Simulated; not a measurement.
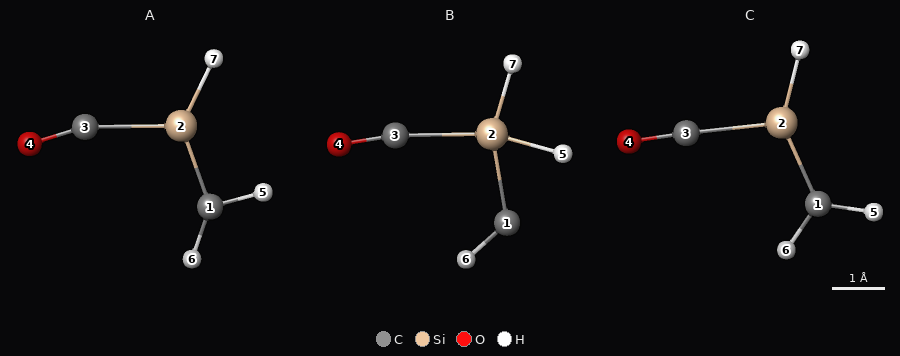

3 geometries from one relaxation of C2H3OSi (charge +1), in shuffled order. The picture is a ball-and-stick view, seen face on.

The run was meant to prepare an end point of a later path (hydrogen shift) calculation, from a guessed geometry; whether the relaxed structure still is that end point isn't judged here.

Level of theory: RKS PBE-D4/def2-SVP. (no spin polarisation; force threshold 0.02 eV/Å; at most 50 steps)

Question: Order the frames from highest to lowest energy.

Answer: B, A, C. They are steps 0, 4, 11, at +5.910 eV, +0.414 eV relative to the last. The largest move after the best rigid fit is that of H5, 1.16 Å. Largest moves by element: H 1.16 Å, C 0.43 Å, Si 0.29 Å, O 0.21 Å. Among the contacts that change: Si2–H5 1.440 → 2.493 Å, C1–H5 1.756 → 1.105 Å, Si2–H7 1.444 → 1.481 Å, C1–Si2 1.761 → 1.728 Å. New bonds form: C1–H5 (1.76 → 1.11 Å). Bonds break: Si2–H5 (1.44 → 2.49 Å). Among the angles between lasting bonds that change: C1–Si2–H7 154.1° → 141.8°, C1–Si2–C3 97.9° → 107.1°, Si2–C3–O4 171.8° → 177.9°. The energy falls by 5.910 eV in 11 geometry steps. Largest force component: 5.2 eV/Å at the start, 0.016 eV/Å at the end. The run took about 40 core-seconds on a shared host.
